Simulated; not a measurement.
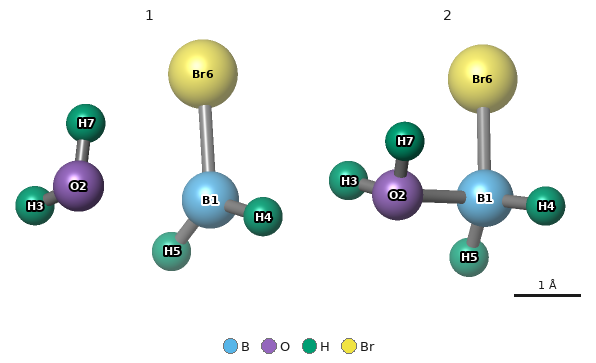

Two geometries of BH4OBr, drawn at one scale. One is the start of a relaxation, the other its converged end. Style: ball-and-stick. Shown at a tilt.

The calculation used an electronic-structure code, RKS PBE/def2-SVP. (no spin polarisation; force threshold 0.03 eV/Å; at most 50 steps)

Question: Which of the two is the end point?

Answer: Structure 2 is the relaxed one. The run was meant to prepare an end point of a later path (reaction) calculation, from a guessed geometry; whether the relaxed structure still is that end point isn't judged here. The energy falls by 57.0 kJ/mol in 12 geometry steps. Largest force component: 0.95 eV/Å at the start, 0.015 eV/Å at the end. The largest move after the best rigid fit is that of H3, 0.58 Å. Largest moves by element: H 0.58 Å, O 0.54 Å, B 0.43 Å, Br 0.31 Å. Among the contacts that change: B1–O2 2.594 → 1.655 Å, O2–Br6 3.364 → 2.881 Å, B1–Br6 2.007 → 2.026 Å, B1–H4 1.207 → 1.216 Å. New bonds form, among them: B1–O2 (2.59 → 1.65 Å). Bond angles that change, for instance: H4–B1–H5 127.1° → 119.1°, H4–B1–Br6 116.2° → 112.5°.

Limits of the set-up: the start holds two separate molecules, 2.6 Å apart at their closest, whose relative position is a soft coordinate and is computed without a dispersion correction.

Run time: the PBE/def2-SVP relaxation behind this (7 atoms in its input) took 45 s on one thread of Arm Neoverse N1, with a peak memory of 0.14 GiB. Launch command: `dft run input.yaml --threads 1 --pin off --max-ram 2048MiB --backend cpu --events-out ev --progress --plain --runs-dir out`. The host was shared, so the time is rough. The program was a development build.
